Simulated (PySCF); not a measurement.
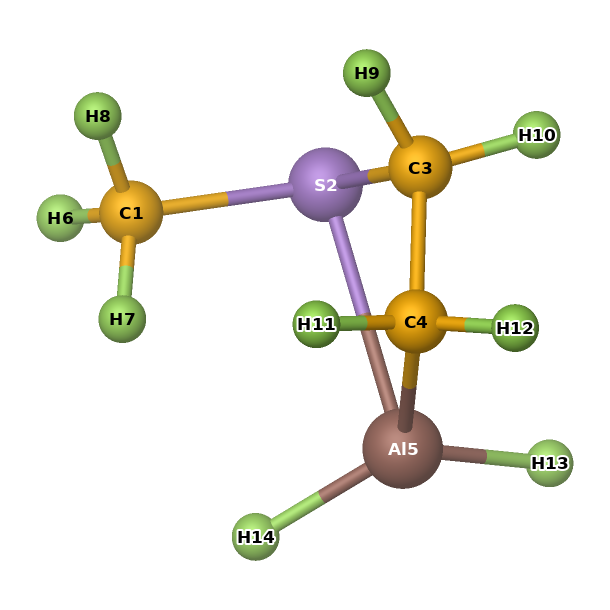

The computed structure is the end point of a GFN2-xTB optimisation. No frequency run is at hand to confirm it as a minimum. Properties computed with delta-SCF UKS SCAN, pcX-2 on the ionised atom, pcseg-1 elsewhere, spin-free X2C (PySCF 2.14.0).

Give the core-electron binding energies (to vacuum; p and d levels without spin–orbit splitting) of C1 1s, S2 1s, S2 2p, C3 1s, C4 1s, Al5 1s, Al5 2p.

| atom | level | binding energy (eV) |
| --- | --- | --- |
| C1 | 1s | 291.6 |
| S2 | 1s | 2477.6 |
| S2 | 2p | 170.3 |
| C3 | 1s | 291.4 |
| C4 | 1s | 289.5 |
| Al5 | 1s | 1565.6 |
| Al5 | 2p | 79.2 |

The geometry is semi-empirical. Around Al such bond lengths and angles can be off by a tenth of an ångström or more and by several degrees, and values that hang on the shape move with them.

Run time: the PySCF run behind this (14 atoms in its input) needed 2.4 min (wall time) on one thread of Arm Neoverse N1, with a peak memory of 0.6 GiB. The host was shared with other jobs, which can slow a run.
